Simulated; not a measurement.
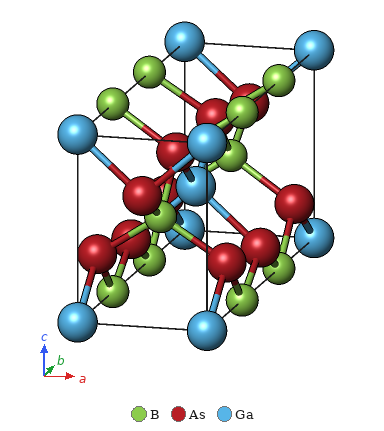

We look at a ball-and-stick model of the crystal slightly off an axis. The frame is the conventional unit cell; atoms at its boundary are shown with their periodic copies.

GaB₂As₃, space group Imm2 (No. 44), a = 3.56 Å, b = 10.74 Å, c = 5.13 Å, α = 90.00°, β = 90.00°, γ = 90.00°.

The calculation: difference of finished runs, DFT, HSE06, plane waves, PAW, with an energy cutoff of 420 eV.

What is the band gap, if any?

A semiconductor at this level, with a gap of 1.15 eV.

The initial geometry was a structure type filled with these elements by a generator (whether the compound takes this form wasn't checked). Earlier steps of the study may have refined or changed the cell and positions. An electronic-structure calculation with the program was run on it.
